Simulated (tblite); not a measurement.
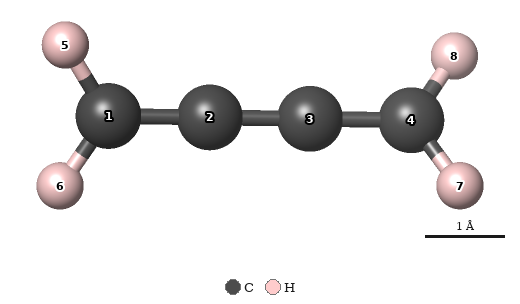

*The structure as given in the input (ball-and-stick view, seen on its broad side; atoms are numbered from 1 in the order of the input).*

Frequency calculation of C4H4 (charge +1)

The run: frequency calculation of C4H4, charge +1, multiplicity 2, SMILES [CH2][C+]=C=C. Method and program: GFN2-xTB harmonic vibrations, gas phase (tblite 0.8.0).

Log
```
mode    cm-1     km/mol
  1     206.7     17.33
  2     212.9     21.95
  3     349.1      0.08
  4     479.1      0.69
  5     656.2      0.00
  6     797.7     12.09
  7     799.6     17.25
  8     841.3    136.86
  9     866.9     42.74
 10     929.7      0.00
 11    1209.2    258.38
 12    1232.2      0.02
 13    1699.5     46.33
 14    1914.5      0.00
 15    2981.8     18.91
 16    2982.1    173.25
 17    2987.7    411.01
 18    2995.6      0.01
ZPE 144.400  H(298)-E 160.074  G(298)-E 77.536 kJ/mol  S 276.83 J/(mol K)
```

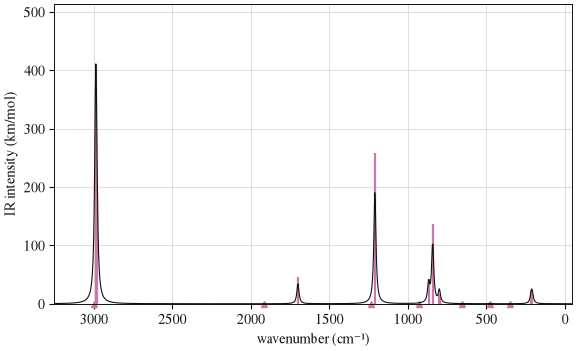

*Harmonic infrared spectrum, unscaled: sticks (degenerate modes added up, dark ones marked on the axis) with a Lorentzian envelope of 16 cm⁻¹ full width, scaled to the tallest stick.*

18 modes from 207 to 2996 cm⁻¹, none imaginary. The strongest line is at 2988 cm⁻¹ (411 km/mol).

This output came from the following input.

The input
```
{"job": {"kind": "ir", "xc": "GFN2-xTB", "basis": "xTB"}, "charge": 1, "multiplicity": 2}
C      1.854471    -0.098499     0.108062
C      0.581386     0.005039     0.328111
C     -0.678436     0.106536     0.544272
C     -1.951965     0.208397     0.762444
H      2.513931    -0.678920     0.747561
H      2.344945     0.388869    -0.730181
H     -2.502505     1.130465     0.596734
H     -2.551767    -0.622120     1.124727
```

The first line tells a small driver script what to run in tblite; the rest is the geometry in Å.

Launch command:
```bash
OMP_NUM_THREADS=1 python <driver script> task.json out
```

Summary

```csv
quantity,value
outcome,converged
total energy,−271.6927 eV
zero-point energy,34.5120 kcal/mol
hardware,"1 CPU thread, shared host"
peak memory,0.34 GiB
```

Cost: the GFN2-xTB harmonic vibrations run behind this (8 atoms in its input) took 0.22 s on one thread of Arm Neoverse N1. The machine was shared with other jobs.
